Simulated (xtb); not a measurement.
# Run report: TiH$_{8}$O$_{4}$F$_{2}$ (charge +1), geometry relaxation (part 1 of 4)

TiH$_{8}$O$_{4}$F$_{2}$, charge +1, multiplicity 2, SMILES [OH2]->[Ti+](<-[OH2])(<-[OH2])(<-[OH2])([F])[F], computed with GFN2-xTB (xtb 6.7.1 later snapshot).

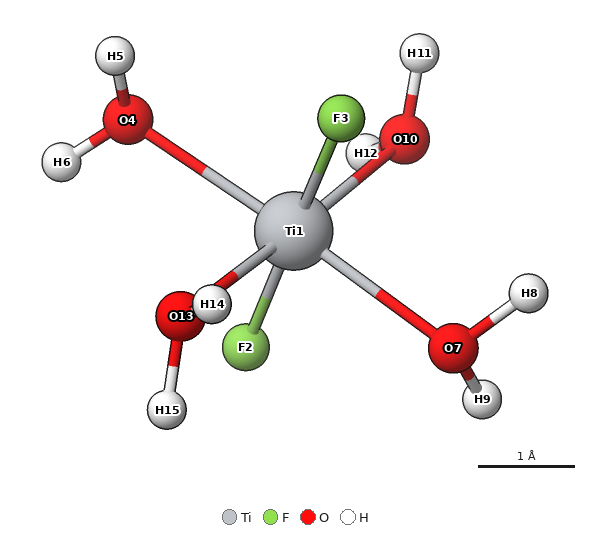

Figure 1. The structure as given in the input (ball-and-stick view, seen at a tilt; atoms are numbered from 1 in the order of the input). Sticks mark near contacts. Bond lengths as drawn: F–Ti 1.67 to 1.78 Å, H–O 0.87 to 1.15 Å and O–Ti 2.10 to 2.16 Å.

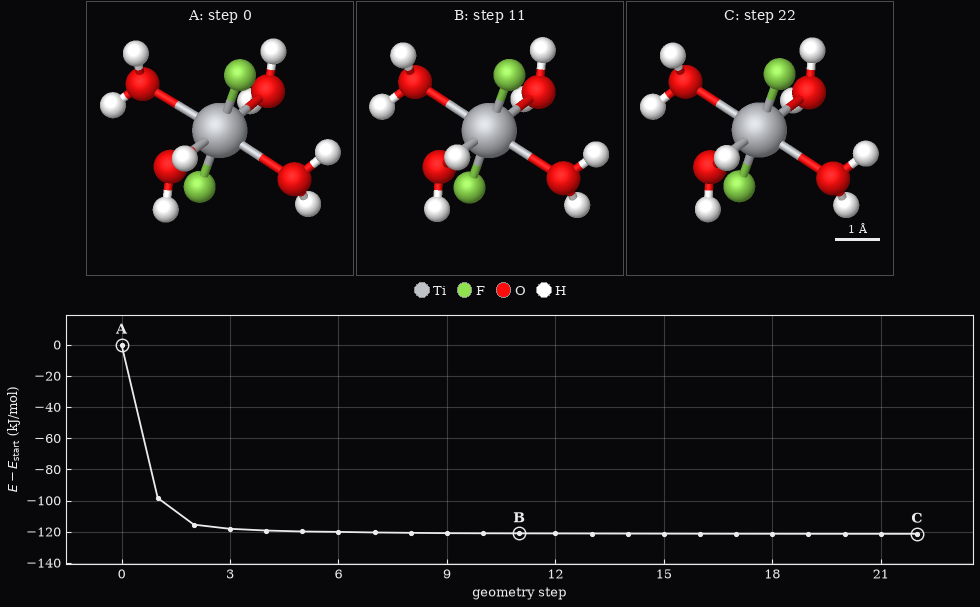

Figure 2. Frames of the relaxation (ball-and-stick view, seen at a tilt) above the curves, on which the letters mark them (steps are counted from 0).

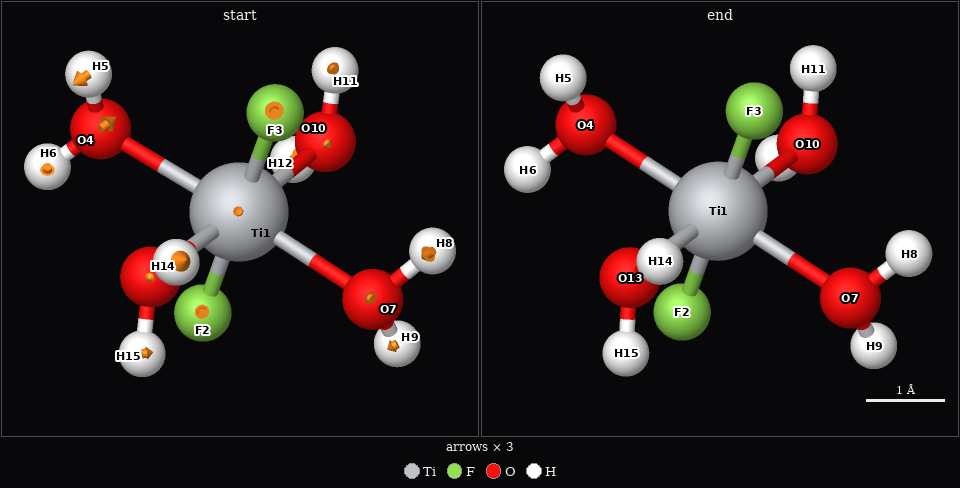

Figure 3. Before (left) and after (right) the relaxation, at one scale (ball-and-stick view, seen at a tilt). The orange arrows give the displacements, magnified 3 times. The energy falls by 121.4 kJ/mol in 22 geometry steps. H12 moves most after the best rigid fit: 0.19 Å. By element the largest moves are H 0.19 Å, F 0.10 Å, O 0.09 Å, Ti 0.03 Å. Among the contacts that change: O10–H12 1.152 → 0.972 Å, O13–H14 0.865 → 0.973 Å, Ti1–F3 1.783 → 1.718 Å, O7–H8 1.022 → 0.972 Å. Among the angles that change: H5–O4–H6 117.2° → 108.0°, F2–Ti1–F3 174.0° → 179.6°, H11–O10–H12 112.2° → 107.9°. (Atoms are counted from 1 in the order of the input.)

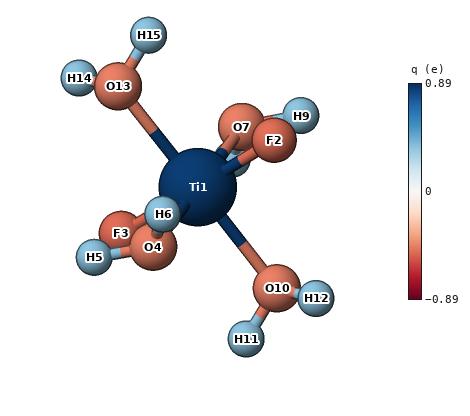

Figure 4. Mulliken charges, as the colour of each atom (ball-and-stick view, seen at a tilt; atoms are numbered from 1 in the order of the input). By element: Ti +0.85, F −0.50, O −0.45 and H +0.37 e.

These pictures come from the run below.

Input file (struc.tmol):
```
$coord
      0.002437746701     -0.031161583795      0.073321373635  ti
     -0.094429614448     -0.099078340714      3.233661549937  f
     -0.034544193558     -0.279962925363     -3.287537641750  f
      4.040385632540     -0.175782324113      0.141616075779  o
      4.645003506114     -0.714788906640     -1.492089953482  h
      4.711011639647     -0.883919394794      1.458169369545  h
     -4.066615031150     -0.167448631903     -0.027778974032  o
     -4.754456443252      0.668093774100     -1.626921912474  h
     -4.745801497601      0.730643708825      1.412154538410  h
     -0.008220308642      3.932501168085     -0.084319579681  o
      0.639521115096      4.549591234082     -1.600503541252  h
      0.925266602401      4.862870031022      1.647992358764  h
      0.098624806444     -4.016915234072      0.107298649356  o
     -0.609153216273     -4.668643979933     -1.214489185774  h
     -0.687217802481     -4.799280746928      1.619854336768  h
$end
```

File xtb.inp:
```
$opt
   hessian=swart
$end
```

Command:
```bash
xtb struc.tmol -I xtb.inp --gfn 2 -o normal -c 1 --uhf 1 | tee xtb.out
```

What the program printed:
```
* xtb version 6.7.1
   ID    Z sym.   atoms
    1   22 ti     1
    2    9 f      2, 3
    3    8 o      4, 7, 10, 13
    4    1 h      5, 6, 8, 9, 11, 12, 14, 15

           -------------------------------------------------
          |                Calculation Setup                |
           -------------------------------------------------

          program call               : xtb struc.tmol -I xtb.inp --gfn 2 -o normal -c 1 --uhf 1
          coordinate file            : struc.tmol
          omp threads                :                     1

           -------------------------------------------------
          |                 G F N 2 - x T B                 |
           -------------------------------------------------

      * Hamiltonian:
        H0-scaling (s, p, d)           1.850000    2.230000    2.230000
        zeta-weighting                 0.500000
      * Dispersion:
        s8                             2.700000
        a1                             0.520000
        a2                             5.000000
        s9                             5.000000
      * Repulsion:
        kExp                           1.500000    1.000000
        rExp                           1.000000
      * Coulomb:
        alpha                          2.000000
        third order                    shell-resolved
        anisotropic                    true
        a3                             3.000000
        a5                             4.000000
        cn-shift                       1.200000
        cn-exp                         4.000000
        max-rad                        5.000000

          ...................................................
          :                      SETUP                      :
          :.................................................:
          :  # basis functions                  42          :
          :  # atomic orbitals                  41          :
          :  # shells                           23          :
          :  # electrons                        49          :
          :  max. iterations                   250          :
          :  Hamiltonian                  GFN2-xTB          :
          :  restarted?                      false          :
          :  GBSA solvation                  false          :
          :  PC potential                    false          :
          :  electronic temp.          300.0000000     K    :
          :  accuracy                    1.0000000          :
          :  -> integral cutoff          0.2500000E+02      :
          :  -> integral neglect         0.1000000E-07      :
          :  -> SCF convergence          0.1000000E-05 Eh   :
          :  -> wf. convergence          0.1000000E-03 e    :
          :  Broyden damping             0.4000000          :
          :  net charge                          1          :
          :  unpaired electrons                  1          :
          ...................................................

 iter      E             dE          RMSdq      gap      omega  full diag
   1    -31.3061962 -0.313062E+02  0.618E+00    0.54       0.0  T
   2    -31.3991988 -0.930026E-01  0.324E+00    0.56       1.0  T
   3    -31.4016312 -0.243242E-02  0.231E+00    0.59       1.0  T
   4    -31.4022234 -0.592198E-03  0.156E-01    0.65       1.0  T
   5    -31.4022531 -0.296937E-04  0.568E-02    0.65       1.0  T
   6    -31.4022570 -0.388117E-05  0.337E-02    0.65       1.0  T
   7    -31.4022571 -0.103208E-06  0.602E-03    0.65       4.3  T
   8    -31.4022571 -0.292916E-07  0.213E-03    0.65      12.1  T
   9    -31.4022571 -0.422837E-09  0.442E-04    0.65      58.4  T
  10    -31.4022571 -0.146368E-09  0.145E-04    0.65     178.2  T

   *** convergence criteria satisfied after 10 iterations ***

         #    Occupation            Energy/Eh            Energy/eV
      -------------------------------------------------------------
         1        2.0000           -0.9456174             -25.7316
       ...           ...                  ...                  ...
        19        2.0000           -0.5959795             -16.2174
        20        2.0000           -0.5948980             -16.1880
        21        2.0000           -0.5947139             -16.1830
        22        2.0000           -0.5775409             -15.7157
        23        2.0000           -0.5773351             -15.7101
        24        2.0000           -0.5760219             -15.6744
        25        1.0000           -0.4065065             -11.0616 (HOMO)
        26        0.0000           -0.3826438             -10.4123 (LUMO)
        27        0.0000           -0.3820878             -10.3971
        28                         -0.3466115              -9.4318
        29                         -0.3242182              -8.8224
        30                         -0.2650155              -7.2114
       ...                                ...                  ...
        41                          1.1267678              30.6609
      -------------------------------------------------------------
                  HL-Gap            0.0238627 Eh            0.6493 eV
             Fermi-level           -0.4430249 Eh          -12.0553 eV

 SCC (total)                   0 d,  0 h,  0 min,  0.008 sec
 SCC setup                      ...        0 min,  0.000 sec (  1.018%)
 Dispersion                     ...        0 min,  0.000 sec (  0.622%)
 classical contributions        ...        0 min,  0.000 sec (  0.150%)
 integral evaluation            ...        0 min,  0.001 sec ( 13.683%)
 iterations                     ...        0 min,  0.004 sec ( 53.296%)
 molecular gradient             ...        0 min,  0.002 sec ( 28.743%)
 printout                       ...        0 min,  0.000 sec (  2.302%)

         :::::::::::::::::::::::::::::::::::::::::::::::::::::
         ::                     SUMMARY                     ::
         :::::::::::::::::::::::::::::::::::::::::::::::::::::
         :: total energy             -31.217065538663 Eh    ::
         :: gradient norm              0.300477901358 Eh/a0 ::
         :: HOMO-LUMO gap              0.649338278411 eV    ::
         ::.................................................::
         :: SCC energy               -31.402216091287 Eh    ::
         :: -> isotropic ES            0.216114861424 Eh    ::
         :: -> anisotropic ES         -0.001866749076 Eh    ::
         :: -> anisotropic XC         -0.001404295201 Eh    ::
         :: -> dispersion             -0.006725181885 Eh    ::
         :: repulsion energy           0.185150552624 Eh    ::
         :: add. restraining           0.000000000000 Eh    ::
         :: total charge               1.000000000000 e     ::
         :::::::::::::::::::::::::::::::::::::::::::::::::::::

      -----------------------------------------------------------
     |                   =====================                   |
     |                        A N C O P T                        |
     |                   =====================                   |
     |               Approximate Normal Coordinate               |
     |                Rational Function Optimizer                |
      -----------------------------------------------------------

          ...................................................
          :                      SETUP                      :
          :.................................................:
          :   optimization level            normal          :
          :   max. optcycles                   200          :
          :   ANC micro-cycles                  20          :
          :   degrees of freedom                39          :
          :.................................................:
          :   RF solver                   davidson          :
          :   write xtbopt.log                true          :
          :   linear?                        false          :
          :   energy convergence         0.5000000E-05 Eh   :
          :   grad. convergence          0.1000000E-02 Eh/α :
          :   maximum RF displ.          1.0000000          :
          :   Hlow (freq-cutoff)         0.1000000E-01      :
          :   Hmax (freq-cutoff)         5.0000000          :
          :   S6 in model hess.         20.0000000          :
          ...................................................

generating ANC from exact Hessian ...
Using Swart-Hessian
 Shifting diagonal of input Hessian by    0.0000000000000000
 Lowest  eigenvalues of input Hessian
    0.000000    0.000000    0.000000    0.000000    0.000000    0.000000
    0.063906    0.085579    0.091613    0.099605    0.116746    0.119473
    0.128888    0.148981    0.222410    0.307513    0.332453    0.387573
 Highest eigenvalues
    1.238100    1.327700    1.402010    1.719166    2.041920    2.115511

........................................................................
.............................. CYCLE    1 ..............................
........................................................................

 iter      E             dE          RMSdq      gap      omega  full diag
   1    -31.4022571 -0.314023E+02  0.376E-05    0.65       0.0  T
   2    -31.4022571 -0.109779E-11  0.136E-05    0.65    1892.6  T
   3    -31.4022571 -0.120792E-12  0.106E-05    0.65    2427.6  T
     SCC iter.                  ...        0 min,  0.002 sec
     gradient                   ...        0 min,  0.002 sec
 * total energy  :   -31.2170655 Eh     change       -0.4753531E-11 Eh
   gradient norm :     0.3004780 Eh/α   predicted     0.0000000E+00 (-100.00%)
   displ. norm   :     0.2764137 α      lambda       -0.7573515E-01
   maximum displ.:     0.1225438 α      in ANC's #34, #29, #33, ...

........................................................................
.............................. CYCLE    2 ..............................
........................................................................
```

Timing: the xtb run behind this (15 atoms in its input) took 0.18 s of wall time on one thread of Arm Neoverse V1. The host was shared with other jobs, which can slow a run.
